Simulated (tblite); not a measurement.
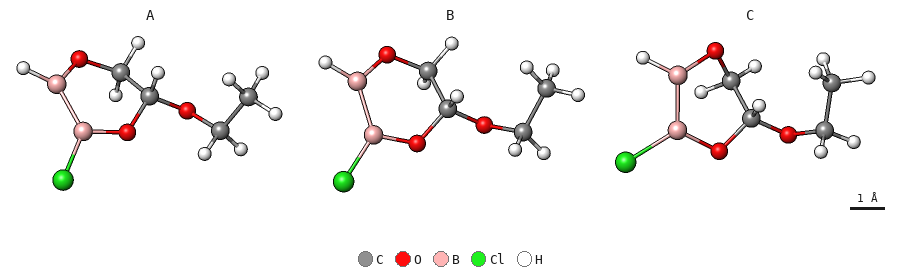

3 geometries from one relaxation of C₄H₉B₂ClO₃, in shuffled order. A ball-and-stick model, seen face on.

Theory: tblite, GFN2-xTB geometry optimisation, gas phase. 

> Order the frames from highest to lowest energy.

C, B, A. They are steps 0, 44, 157, at +224.3 kJ/mol, +9.26 kJ/mol relative to the last. The largest move after the best rigid fit is that of the Cl atom, 1.71 Å. Largest moves by element: Cl 1.71 Å, O 1.32 Å, H 1.31 Å, B 0.83 Å, C 0.71 Å. Some distances before and after: B–O 1.483 → 1.339 Å, B–O 1.490 → 1.353 Å, B–Cl 1.865 → 1.730 Å, C–H 1.133 → 1.086 Å. Among the angles between lasting bonds that change: C–O–B 103.0° → 121.5°, B–B–H 116.0° → 132.1°, C–O–B 108.8° → 121.2°. Among other motions, torsion angles change about C–O by about 55°, C–C by about 45°, C–O by about 30°. After 157 geometry steps the energy has fallen by 224.3 kJ/mol.

Timing: the GFN2-xTB geometry optimisation behind this (19 atoms in its input) took 0.94 s (wall time) on one thread of AMD EPYC 9B45, with a peak memory of 0.18 GiB. The host was shared, so the time is rough.
